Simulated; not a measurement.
Run report: BClF$_{3}$, molecular dynamics (part 1 of 3)

System: BClF$_{3}$, multiplicity 2.
Method: UKS PBE/def2-SVP.

It belongs to a series of runs on one base structure; here: dynamics from the highest image of the converged band. Figures and captions count atoms from 1; the log counts them from 0 in places.

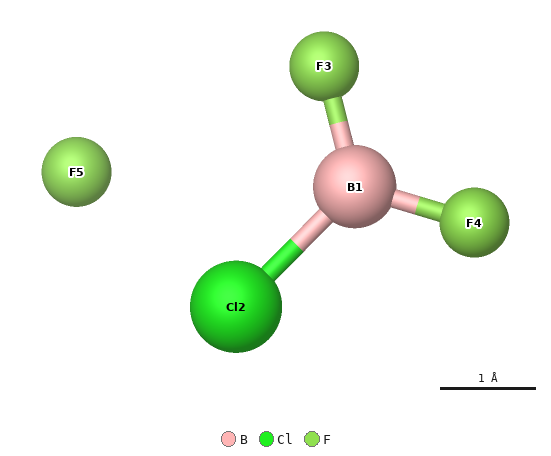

*The input geometry (ball-and-stick view, seen on its broad side; atoms are numbered from 1 in the order of the input).*

Bond lengths as drawn: B–Cl 1.78 Å and B–F 1.31 to 1.32 Å.

### The input
```yaml
crystal:
  periodic: [false, false, false]
  atoms:
    - { symbol: B, position_ang: [-0.232442, 0.068877, 0.331459] }
    - { symbol: Cl, position_ang: [-0.476735, -1.011626, 1.721339] }
    - { symbol: F, position_ang: [0.723964, 0.963237, 0.33052] }
    - { symbol: F, position_ang: [-1.040825, -0.065181, -0.702297] }
    - { symbol: F, position_ang: [1.026039, 0.044692, 3.018982] }
magnetization:
  spin_polarized: true
  initial_magnetization: 1
basis:
  gaussian: { orbitals: def2-SVP }
hamiltonian:
  xc: pbe
md:
  timestep: 0.5
  n_steps: 200
  ensemble: nve
  temperature: 300.0
  initial_velocities: maxwell_boltzmann
  seed: 3202
```

Machine: 2 threads of Arm Neoverse V1, 24 GiB of memory available, shared host.

Launched with:
```bash
dft run input.yaml --threads 2 --pin off --max-ram 3072MiB --backend cpu --events-out ev --progress --plain --runs-dir out
```

### Output
```
Engine: dft, aarch64-unknown-linux-gnu
Functional definition: PBE
  parameter kappa = 0.804
  parameter beta = 0.06672455060314922
  exchange = pbe_x(kappa = kappa, mu = beta*pi^2/3)
  correlation = pbe_c(beta = beta)
793 factors; their error is unknown
mean field evaluation 1: about -21320.0551 eV, gradient 3.9e1 eV
mean field evaluation 2: about -21059.5849 eV, gradient 1.6e2 eV
mean field evaluation 4: about -21325.5947 eV, gradient 1.5e1 eV
mean field evaluation 8: about -21326.3313 eV, gradient 1.2e0 eV
mean field evaluation 16: about -21326.2935 eV, gradient 1.6e-3 eV
mean field evaluation 32: about -21325.3121 eV, gradient 2.2e0 eV
mean field -21326.29345157 eV, -783.7268288643 hartree, gradient 1.9e-5 eV, S^2 0.751210; 4 other end points of the search recorded, 0 dependent functions left out
the calculation of the forces begins
reference -21326.29347461 eV, -783.7268297112 hartree; 25, 24 occupied and 49, 50 virtual orbitals, 793 factors
md step     0: t =     0.00 fs  T =   300.0 K  F+E_penalty+E_count = -21326.29345157 eV  E_kin = 0.116334 eV  conserved = -21326.17711757 eV  (84 SCF iters)
these checks for a lower state are left out or cut short: starts, cluster_reference, orbital_swaps, neighbouring_geometries, increment
793 factors; their error is unknown
mean field -21326.29295138 eV, -783.7268104828 hartree, gradient 3.3e-5 eV, S^2 0.751210; 0 other end points of the search recorded, 0 dependent functions left out
the calculation of the forces begins
reference -21326.29297443 eV, -783.7268113296 hartree; 25, 24 occupied and 49, 50 virtual orbitals, 793 factors
md step     1: t =     0.50 fs  T =   298.7 K  F+E_penalty+E_count = -21326.29295138 eV  E_kin = 0.115836 eV  conserved = -21326.17711582 eV  (31 SCF iters)
[... from here on the SCF iterations and repeated set-up lines of each step are left out, up to the last step ...]
md step     2: t =     1.00 fs  T =   295.7 K  F+E_penalty+E_count = -21326.29177958 eV  E_kin = 0.114668 eV  conserved = -21326.17711139 eV  (31 SCF iters)
md step     3: t =     1.50 fs  T =   291.2 K  F+E_penalty+E_count = -21326.29000680 eV  E_kin = 0.112902 eV  conserved = -21326.17710461 eV  (31 SCF iters)
md step     4: t =     2.00 fs  T =   285.3 K  F+E_penalty+E_count = -21326.28774114 eV  E_kin = 0.110645 eV  conserved = -21326.17709599 eV  (31 SCF iters)
md step     5: t =     2.50 fs  T =   278.6 K  F+E_penalty+E_count = -21326.28512005 eV  E_kin = 0.108034 eV  conserved = -21326.17708616 eV  (29 SCF iters)
md step     6: t =     3.00 fs  T =   271.4 K  F+E_penalty+E_count = -21326.28230004 eV  E_kin = 0.105224 eV  conserved = -21326.17707588 eV  (31 SCF iters)
md step     7: t =     3.50 fs  T =   264.0 K  F+E_penalty+E_count = -21326.27944499 eV  E_kin = 0.102379 eV  conserved = -21326.17706591 eV  (30 SCF iters)
md step     8: t =     4.00 fs  T =   257.0 K  F+E_penalty+E_count = -21326.27671377 eV  E_kin = 0.099657 eV  conserved = -21326.17705687 eV  (30 SCF iters)
md step     9: t =     4.50 fs  T =   250.7 K  F+E_penalty+E_count = -21326.27424890 eV  E_kin = 0.097199 eV  conserved = -21326.17704964 eV  (30 SCF iters)
md step    10: t =     5.00 fs  T =   245.3 K  F+E_penalty+E_count = -21326.27216538 eV  E_kin = 0.095121 eV  conserved = -21326.17704465 eV  (30 SCF iters)
md step    11: t =     5.50 fs  T =   241.1 K  F+E_penalty+E_count = -21326.27054280 eV  E_kin = 0.093501 eV  conserved = -21326.17704225 eV  (30 SCF iters)
md step    12: t =     6.00 fs  T =   238.2 K  F+E_penalty+E_count = -21326.26941964 eV  E_kin = 0.092377 eV  conserved = -21326.17704255 eV  (29 SCF iters)
md step    13: t =     6.50 fs  T =   236.6 K  F+E_penalty+E_count = -21326.26879120 eV  E_kin = 0.091746 eV  conserved = -21326.17704549 eV  (30 SCF iters)
md step    14: t =     7.00 fs  T =   236.1 K  F+E_penalty+E_count = -21326.26861068 eV  E_kin = 0.091560 eV  conserved = -21326.17705079 eV  (29 SCF iters)
md step    15: t =     7.50 fs  T =   236.6 K  F+E_penalty+E_count = -21326.26879376 eV  E_kin = 0.091736 eV  conserved = -21326.17705797 eV  (29 SCF iters)
md step    16: t =     8.00 fs  T =   237.7 K  F+E_penalty+E_count = -21326.26922591 eV  E_kin = 0.092159 eV  conserved = -21326.17706650 eV  (29 SCF iters)
md step    17: t =     8.50 fs  T =   239.0 K  F+E_penalty+E_count = -21326.26977183 eV  E_kin = 0.092696 eV  conserved = -21326.17707556 eV  (30 SCF iters)
md step    18: t =     9.00 fs  T =   240.3 K  F+E_penalty+E_count = -21326.27028676 eV  E_kin = 0.093202 eV  conserved = -21326.17708450 eV  (29 SCF iters)
md step    19: t =     9.50 fs  T =   241.2 K  F+E_penalty+E_count = -21326.27062776 eV  E_kin = 0.093535 eV  conserved = -21326.17709261 eV  (28 SCF iters)
md step    20: t =    10.00 fs  T =   241.3 K  F+E_penalty+E_count = -21326.27066504 eV  E_kin = 0.093566 eV  conserved = -21326.17709926 eV  (28 SCF iters)
md step    21: t =    10.50 fs  T =   240.3 K  F+E_penalty+E_count = -21326.27029198 eV  E_kin = 0.093188 eV  conserved = -21326.17710394 eV  (28 SCF iters)
md step    22: t =    11.00 fs  T =   238.1 K  F+E_penalty+E_count = -21326.26943337 eV  E_kin = 0.092327 eV  conserved = -21326.17710628 eV  (28 SCF iters)
md step    23: t =    11.50 fs  T =   234.5 K  F+E_penalty+E_count = -21326.26805125 eV  E_kin = 0.090945 eV  conserved = -21326.17710611 eV  (28 SCF iters)
md step    24: t =    12.00 fs  T =   229.6 K  F+E_penalty+E_count = -21326.26614796 eV  E_kin = 0.089045 eV  conserved = -21326.17710338 eV  (28 SCF iters)
md step    25: t =    12.50 fs  T =   223.5 K  F+E_penalty+E_count = -21326.26376639 eV  E_kin = 0.086668 eV  conserved = -21326.17709829 eV  (28 SCF iters)
md step    26: t =    13.00 fs  T =   216.3 K  F+E_penalty+E_count = -21326.26098716 eV  E_kin = 0.083896 eV  conserved = -21326.17709122 eV  (28 SCF iters)
md step    27: t =    13.50 fs  T =   208.5 K  F+E_penalty+E_count = -21326.25792306 eV  E_kin = 0.080840 eV  conserved = -21326.17708269 eV  (28 SCF iters)
md step    28: t =    14.00 fs  T =   200.2 K  F+E_penalty+E_count = -21326.25471094 eV  E_kin = 0.077638 eV  conserved = -21326.17707317 eV  (28 SCF iters)
md step    29: t =    14.50 fs  T =   192.0 K  F+E_penalty+E_count = -21326.25150239 eV  E_kin = 0.074439 eV  conserved = -21326.17706337 eV  (27 SCF iters)
md step    30: t =    15.00 fs  T =   184.1 K  F+E_penalty+E_count = -21326.24845260 eV  E_kin = 0.071398 eV  conserved = -21326.17705411 eV  (28 SCF iters)
md step    31: t =    15.50 fs  T =   177.1 K  F+E_penalty+E_count = -21326.24570892 eV  E_kin = 0.068663 eV  conserved = -21326.17704600 eV  (28 SCF iters)
md step    32: t =    16.00 fs  T =   171.1 K  F+E_penalty+E_count = -21326.24340021 eV  E_kin = 0.066361 eV  conserved = -21326.17703966 eV  (28 SCF iters)
md step    33: t =    16.50 fs  T =   166.6 K  F+E_penalty+E_count = -21326.24162733 eV  E_kin = 0.064592 eV  conserved = -21326.17703560 eV  (23 SCF iters)
md step    34: t =    17.00 fs  T =   163.6 K  F+E_penalty+E_count = -21326.24045575 eV  E_kin = 0.063422 eV  conserved = -21326.17703407 eV  (27 SCF iters)
md step    35: t =    17.50 fs  T =   162.1 K  F+E_penalty+E_count = -21326.23991080 eV  E_kin = 0.062876 eV  conserved = -21326.17703516 eV  (23 SCF iters)
md step    36: t =    18.00 fs  T =   162.3 K  F+E_penalty+E_count = -21326.23997610 eV  E_kin = 0.062937 eV  conserved = -21326.17703885 eV  (23 SCF iters)
md step    37: t =    18.50 fs  T =   163.9 K  F+E_penalty+E_count = -21326.24059499 eV  E_kin = 0.063550 eV  conserved = -21326.17704471 eV  (28 SCF iters)
md step    38: t =    19.00 fs  T =   166.6 K  F+E_penalty+E_count = -21326.24167515 eV  E_kin = 0.064623 eV  conserved = -21326.17705229 eV  (28 SCF iters)
md step    39: t =    19.50 fs  T =   170.3 K  F+E_penalty+E_count = -21326.24309571 eV  E_kin = 0.066035 eV  conserved = -21326.17706108 eV  (28 SCF iters)
md step    40: t =    20.00 fs  T =   174.4 K  F+E_penalty+E_count = -21326.24471641 eV  E_kin = 0.067646 eV  conserved = -21326.17707044 eV  (29 SCF iters)
md step    41: t =    20.50 fs  T =   178.7 K  F+E_penalty+E_count = -21326.24638798 eV  E_kin = 0.069308 eV  conserved = -21326.17707968 eV  (29 SCF iters)
md step    42: t =    21.00 fs  T =   182.8 K  F+E_penalty+E_count = -21326.24796301 eV  E_kin = 0.070875 eV  conserved = -21326.17708814 eV  (29 SCF iters)
md step    43: t =    21.50 fs  T =   186.2 K  F+E_penalty+E_count = -21326.24930644 eV  E_kin = 0.072211 eV  conserved = -21326.17709525 eV  (27 SCF iters)
md step    44: t =    22.00 fs  T =   188.8 K  F+E_penalty+E_count = -21326.25030499 eV  E_kin = 0.073204 eV  conserved = -21326.17710050 eV  (28 SCF iters)
md step    45: t =    22.50 fs  T =   190.2 K  F+E_penalty+E_count = -21326.25087494 eV  E_kin = 0.073771 eV  conserved = -21326.17710355 eV  (28 SCF iters)
md step    46: t =    23.00 fs  T =   190.5 K  F+E_penalty+E_count = -21326.25096775 eV  E_kin = 0.073864 eV  conserved = -21326.17710421 eV  (28 SCF iters)
md step    47: t =    23.50 fs  T =   189.5 K  F+E_penalty+E_count = -21326.25057326 eV  E_kin = 0.073471 eV  conserved = -21326.17710244 eV  (27 SCF iters)
md step    48: t =    24.00 fs  T =   187.3 K  F+E_penalty+E_count = -21326.24972027 eV  E_kin = 0.072622 eV  conserved = -21326.17709836 eV  (28 SCF iters)
md step    49: t =    24.50 fs  T =   184.1 K  F+E_penalty+E_count = -21326.24847438 eV  E_kin = 0.071382 eV  conserved = -21326.17709224 eV  (27 SCF iters)
md step    50: t =    25.00 fs  T =   180.1 K  F+E_penalty+E_count = -21326.24693354 eV  E_kin = 0.069849 eV  conserved = -21326.17708455 eV  (27 SCF iters)
md step    51: t =    25.50 fs  T =   175.7 K  F+E_penalty+E_count = -21326.24522091 eV  E_kin = 0.068145 eV  conserved = -21326.17707575 eV  (29 SCF iters)
md step    52: t =    26.00 fs  T =   171.3 K  F+E_penalty+E_count = -21326.24347645 eV  E_kin = 0.066410 eV  conserved = -21326.17706661 eV  (28 SCF iters)
md step    53: t =    26.50 fs  T =   167.1 K  F+E_penalty+E_count = -21326.24184636 eV  E_kin = 0.064789 eV  conserved = -21326.17705774 eV  (29 SCF iters)
md step    54: t =    27.00 fs  T =   163.6 K  F+E_penalty+E_count = -21326.24047248 eV  E_kin = 0.063423 eV  conserved = -21326.17704980 eV  (28 SCF iters)
md step    55: t =    27.50 fs  T =   161.0 K  F+E_penalty+E_count = -21326.23948145 eV  E_kin = 0.062438 eV  conserved = -21326.17704352 eV  (23 SCF iters)
md step    56: t =    28.00 fs  T =   159.7 K  F+E_penalty+E_count = -21326.23897470 eV  E_kin = 0.061935 eV  conserved = -21326.17703941 eV  (23 SCF iters)
md step    57: t =    28.50 fs  T =   159.8 K  F+E_penalty+E_count = -21326.23902013 eV  E_kin = 0.061982 eV  conserved = -21326.17703775 eV  (79 SCF iters)
md step    58: t =    29.00 fs  T =   161.5 K  F+E_penalty+E_count = -21326.23964611 eV  E_kin = 0.062607 eV  conserved = -21326.17703875 eV  (23 SCF iters)
md step    59: t =    29.50 fs  T =   164.5 K  F+E_penalty+E_count = -21326.24083842 eV  E_kin = 0.063796 eV  conserved = -21326.17704243 eV  (23 SCF iters)
md step    60: t =    30.00 fs  T =   168.9 K  F+E_penalty+E_count = -21326.24254052 eV  E_kin = 0.065492 eV  conserved = -21326.17704849 eV  (28 SCF iters)
md step    61: t =    30.50 fs  T =   174.3 K  F+E_penalty+E_count = -21326.24465709 eV  E_kin = 0.067601 eV  conserved = -21326.17705649 eV  (28 SCF iters)
md step    62: t =    31.00 fs  T =   180.5 K  F+E_penalty+E_count = -21326.24706084 eV  E_kin = 0.069995 eV  conserved = -21326.17706592 eV  (29 SCF iters)
md step    63: t =    31.50 fs  T =   187.0 K  F+E_penalty+E_count = -21326.24960202 eV  E_kin = 0.072526 eV  conserved = -21326.17707605 eV  (28 SCF iters)
md step    64: t =    32.00 fs  T =   193.5 K  F+E_penalty+E_count = -21326.25211982 eV  E_kin = 0.075034 eV  conserved = -21326.17708610 eV  (28 SCF iters)
md step    65: t =    32.50 fs  T =   199.5 K  F+E_penalty+E_count = -21326.25445491 eV  E_kin = 0.077360 eV  conserved = -21326.17709521 eV  (28 SCF iters)
md step    66: t =    33.00 fs  T =   204.7 K  F+E_penalty+E_count = -21326.25646232 eV  E_kin = 0.079360 eV  conserved = -21326.17710276 eV  (31 SCF iters)
md step    67: t =    33.50 fs  T =   208.7 K  F+E_penalty+E_count = -21326.25802278 eV  E_kin = 0.080915 eV  conserved = -21326.17710806 eV  (31 SCF iters)
md step    68: t =    34.00 fs  T =   211.3 K  F+E_penalty+E_count = -21326.25905277 eV  E_kin = 0.081942 eV  conserved = -21326.17711069 eV  (30 SCF iters)
md step    69: t =    34.50 fs  T =   212.5 K  F+E_penalty+E_count = -21326.25951152 eV  E_kin = 0.082401 eV  conserved = -21326.17711038 eV  (31 SCF iters)
md step    70: t =    35.00 fs  T =   212.2 K  F+E_penalty+E_count = -21326.25940476 eV  E_kin = 0.082298 eV  conserved = -21326.17710715 eV  (31 SCF iters)
md step    71: t =    35.50 fs  T =   210.6 K  F+E_penalty+E_count = -21326.25878463 eV  E_kin = 0.081683 eV  conserved = -21326.17710124 eV  (30 SCF iters)
md step    72: t =    36.00 fs  T =   208.0 K  F+E_penalty+E_count = -21326.25774585 eV  E_kin = 0.080653 eV  conserved = -21326.17709306 eV  (31 SCF iters)
md step    73: t =    36.50 fs  T =   204.6 K  F+E_penalty+E_count = -21326.25641835 eV  E_kin = 0.079335 eV  conserved = -21326.17708336 eV  (28 SCF iters)
md step    74: t =    37.00 fs  T =   200.8 K  F+E_penalty+E_count = -21326.25495648 eV  E_kin = 0.077884 eV  conserved = -21326.17707292 eV  (28 SCF iters)
md step    75: t =    37.50 fs  T =   197.2 K  F+E_penalty+E_count = -21326.25352642 eV  E_kin = 0.076464 eV  conserved = -21326.17706260 eV  (28 SCF iters)
md step    76: t =    38.00 fs  T =   194.0 K  F+E_penalty+E_count = -21326.25229215 eV  E_kin = 0.075239 eV  conserved = -21326.17705329 eV  (28 SCF iters)
md step    77: t =    38.50 fs  T =   191.7 K  F+E_penalty+E_count = -21326.25140160 eV  E_kin = 0.074356 eV  conserved = -21326.17704579 eV  (30 SCF iters)
md step    78: t =    39.00 fs  T =   190.7 K  F+E_penalty+E_count = -21326.25097411 eV  E_kin = 0.073933 eV  conserved = -21326.17704082 eV  (29 SCF iters)
md step    79: t =    39.50 fs  T =   191.0 K  F+E_penalty+E_count = -21326.25108993 eV  E_kin = 0.074051 eV  conserved = -21326.17703861 eV  (28 SCF iters)
md step    80: t =    40.00 fs  T =   192.8 K  F+E_penalty+E_count = -21326.25178406 eV  E_kin = 0.074745 eV  conserved = -21326.17703944 eV  (27 SCF iters)
md step    81: t =    40.50 fs  T =   196.0 K  F+E_penalty+E_count = -21326.25304313 eV  E_kin = 0.076000 eV  conserved = -21326.17704323 eV  (27 SCF iters)
md step    82: t =    41.00 fs  T =   200.5 K  F+E_penalty+E_count = -21326.25480684 eV  E_kin = 0.077757 eV  conserved = -21326.17704962 eV  (30 SCF iters)
md step    83: t =    41.50 fs  T =   206.1 K  F+E_penalty+E_count = -21326.25697337 eV  E_kin = 0.079915 eV  conserved = -21326.17705805 eV  (30 SCF iters)
md step    84: t =    42.00 fs  T =   212.3 K  F+E_penalty+E_count = -21326.25940805 eV  E_kin = 0.082340 eV  conserved = -21326.17706783 eV  (30 SCF iters)
md step    85: t =    42.50 fs  T =   218.9 K  F+E_penalty+E_count = -21326.26195448 eV  E_kin = 0.084876 eV  conserved = -21326.17707814 eV  (30 SCF iters)
md step    86: t =    43.00 fs  T =   225.3 K  F+E_penalty+E_count = -21326.26444713 eV  E_kin = 0.087359 eV  conserved = -21326.17708822 eV  (30 SCF iters)
md step    87: t =    43.50 fs  T =   231.1 K  F+E_penalty+E_count = -21326.26672402 eV  E_kin = 0.089627 eV  conserved = -21326.17709730 eV  (30 SCF iters)
md step    88: t =    44.00 fs  T =   236.0 K  F+E_penalty+E_count = -21326.26863879 eV  E_kin = 0.091534 eV  conserved = -21326.17710473 eV  (30 SCF iters)
md step    89: t =    44.50 fs  T =   239.7 K  F+E_penalty+E_count = -21326.27007113 eV  E_kin = 0.092961 eV  conserved = -21326.17711003 eV  (30 SCF iters)
md step    90: t =    45.00 fs  T =   241.9 K  F+E_penalty+E_count = -21326.27093466 eV  E_kin = 0.093822 eV  conserved = -21326.17711285 eV  (30 SCF iters)
md step    91: t =    45.50 fs  T =   242.6 K  F+E_penalty+E_count = -21326.27118228 eV  E_kin = 0.094069 eV  conserved = -21326.17711296 eV  (30 SCF iters)
md step    92: t =    46.00 fs  T =   241.6 K  F+E_penalty+E_count = -21326.27080875 eV  E_kin = 0.093698 eV  conserved = -21326.17711067 eV  (30 SCF iters)
md step    93: t =    46.50 fs  T =   239.2 K  F+E_penalty+E_count = -21326.26984927 eV  E_kin = 0.092743 eV  conserved = -21326.17710599 eV  (30 SCF iters)
md step    94: t =    47.00 fs  T =   235.4 K  F+E_penalty+E_count = -21326.26837657 eV  E_kin = 0.091277 eV  conserved = -21326.17709937 eV  (30 SCF iters)
md step    95: t =    47.50 fs  T =   230.6 K  F+E_penalty+E_count = -21326.26649464 eV  E_kin = 0.089403 eV  conserved = -21326.17709130 eV  (30 SCF iters)
md step    96: t =    48.00 fs  T =   225.0 K  F+E_penalty+E_count = -21326.26433062 eV  E_kin = 0.087248 eV  conserved = -21326.17708240 eV  (30 SCF iters)
md step    97: t =    48.50 fs  T =   219.1 K  F+E_penalty+E_count = -21326.26202525 eV  E_kin = 0.084952 eV  conserved = -21326.17707332 eV  (30 SCF iters)
md step    98: t =    49.00 fs  T =   213.2 K  F+E_penalty+E_count = -21326.25972239 eV  E_kin = 0.082658 eV  conserved = -21326.17706471 eV  (30 SCF iters)
md step    99: t =    49.50 fs  T =   207.6 K  F+E_penalty+E_count = -21326.25755842 eV  E_kin = 0.080501 eV  conserved = -21326.17705727 eV  (30 SCF iters)
md step   100: t =    50.00 fs  T =   202.7 K  F+E_penalty+E_count = -21326.25565204 eV  E_kin = 0.078601 eV  conserved = -21326.17705145 eV  (30 SCF iters)
md step   101: t =    50.50 fs  T =   198.7 K  F+E_penalty+E_count = -21326.25409571 eV  E_kin = 0.077048 eV  conserved = -21326.17704771 eV  (31 SCF iters)
md step   102: t =    51.00 fs  T =   195.7 K  F+E_penalty+E_count = -21326.25294870 eV  E_kin = 0.075902 eV  conserved = -21326.17704633 eV  (30 SCF iters)
md step   103: t =    51.50 fs  T =   193.9 K  F+E_penalty+E_count = -21326.25223267 eV  E_kin = 0.075185 eV  conserved = -21326.17704742 eV  (30 SCF iters)
md step   104: t =    52.00 fs  T =   193.1 K  F+E_penalty+E_count = -21326.25193021 eV  E_kin = 0.074879 eV  conserved = -21326.17705088 eV  (31 SCF iters)
md step   105: t =    52.50 fs  T =   193.2 K  F+E_penalty+E_count = -21326.25198623 eV  E_kin = 0.074930 eV  conserved = -21326.17705643 eV  (30 SCF iters)
md step   106: t =    53.00 fs  T =   194.0 K  F+E_penalty+E_count = -21326.25231233 eV  E_kin = 0.075249 eV  conserved = -21326.17706365 eV  (31 SCF iters)
```

Time and hardware: the PBE/def2-SVP dynamics run behind this (5 atoms in its input) took 4.7 min of wall time on 2 threads of Arm Neoverse V1. The machine was shared with other jobs. The program was a development build.
